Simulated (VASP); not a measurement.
Input of the run:

INCAR:
```
ENCUT = 520.000000
SIGMA = 0.020000
EDIFF = 1.00e-07
GGA = PE
PREC = Accurate
IBRION = -1
ISIF = 2
ISMEAR = -1
NBANDS = 24
NELM = 120
NSW = 0
LASPH = .TRUE.
LCHARG = .TRUE.
LELF = .TRUE.
LWAVE = .FALSE.
LREAL = .FALSE.
```

KPOINTS:
```
KPOINTS created by Atomic Simulation Environment
0
Gamma
4 4 4
0 0 0
```

POSCAR:
```
K  Mg I
 1.0000000000000000
     5.8719951718000001    0.0000000000000000    0.0000000000000000
     0.0000000000000000    5.8719951718000001    0.0000000000000000
     0.0000000000000000    0.0000000000000000    5.7736414145000001
 K   Mg  I
   1   1   3
Cartesian
  0.0000000000000000  0.0000000000000000  0.0000000000000000
  2.9359975859000000  2.9359975859000000  2.8868207072500001
  2.9359975859000000  2.9359975859000000  0.0000000000000000
  2.9359975859000000  0.0000000000000000  2.8868207072500001
  0.0000000000000000  2.9359975859000000  2.8868207072500001
```

Run as:
```bash
mpirun -np 1 vasp_std
```

System: KMgI$_{3}$, space group P4/mmm, 5 atoms in the cell, cubic perovskite type, epitaxial (xy) strain +1.0%.

Computed with VASP 6.6.1: DFT, PBE, plane waves, PAW, 4×4×4 k mesh, 520 eV cutoff, Fermi-Dirac smearing of 0.02 eV.

What does the calculation give for the electronic structure?

There is a gap; over the k points computed it is 1.18 eV (indirect; the smallest direct gap is 1.67 eV). Within the window shown, the tallest peak of the filled states lies 0.4 eV under the valence-band top, at about 9.4 states per eV and cell.

Spin-orbit coupling is left out, which matters for I.

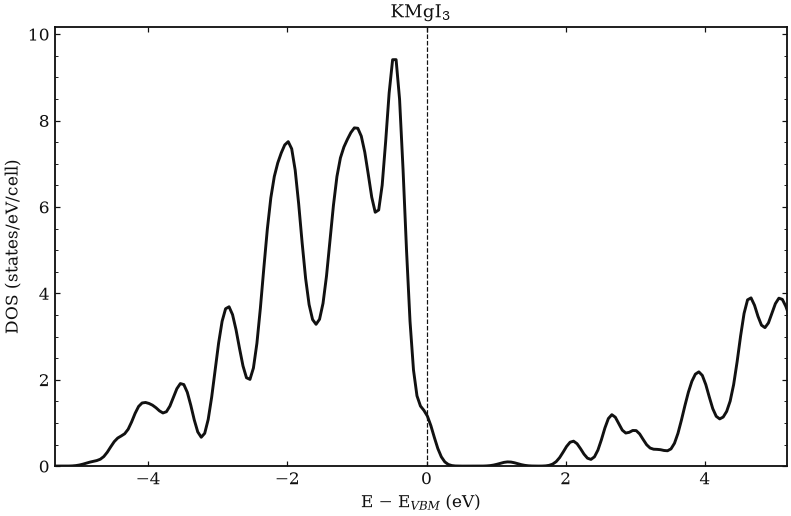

Density of states. Energies are counted from the top of the valence band. The curve is built from the levels of the k mesh with Gaussians 0.3 eV wide, which also blur the band edges.

The PBE single point behind this (5 atoms in its input) needed 1.7 min of wall time on one MPI rank of Intel Xeon Platinum 8488C. The host was shared with other jobs, which can slow a run.
